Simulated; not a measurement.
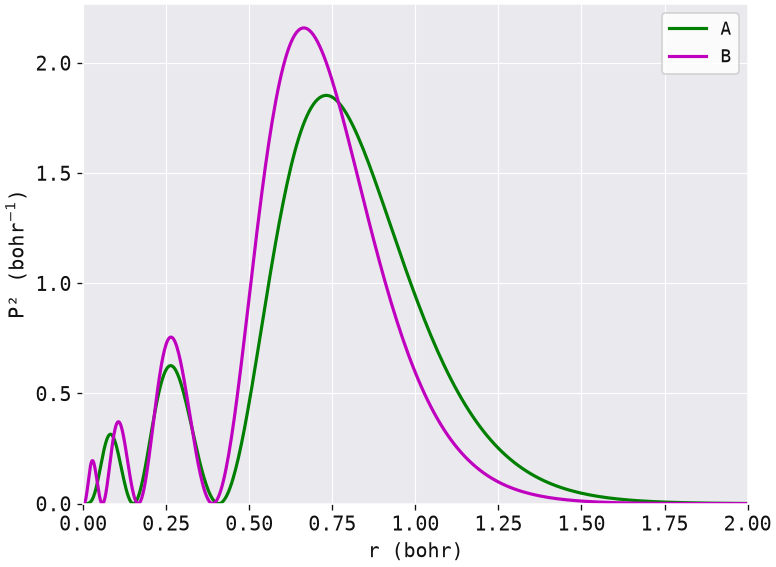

The Pu¹⁹⁺ ion; electrons: [Xe] 4f14 5d7 (high spin). All numbers are computed, not measured: scalar-relativistic Kohn-Sham, LDA (Slater exchange, VWN5 correlation), spin-polarised, spherical densities, finite nucleus (the in-house radial solver).

```
Z 94
configuration [Xe] 4f14 5d7
relativity scalar-relativistic
functional lda,vwn5
spin polarised
nucleus finite rms 5.8948 fm
c 137.035999084
```

The plot shows the radial probability densities P² of 5p up and 5d up.

Q: Which curve belongs to which orbital?

Answer: A is 5d up; B is 5p up. 5p up: outer maximum at 0.664 bohr, ⟨r⟩ = 0.691 bohr, 3 nodes, eigenvalue −594.3 eV; 5d up: outer maximum at 0.732 bohr, ⟨r⟩ = 0.770 bohr, 2 nodes, eigenvalue −468.0 eV.

Cost: the run behind this took 0.28 s of wall time on one thread (processor not recorded).
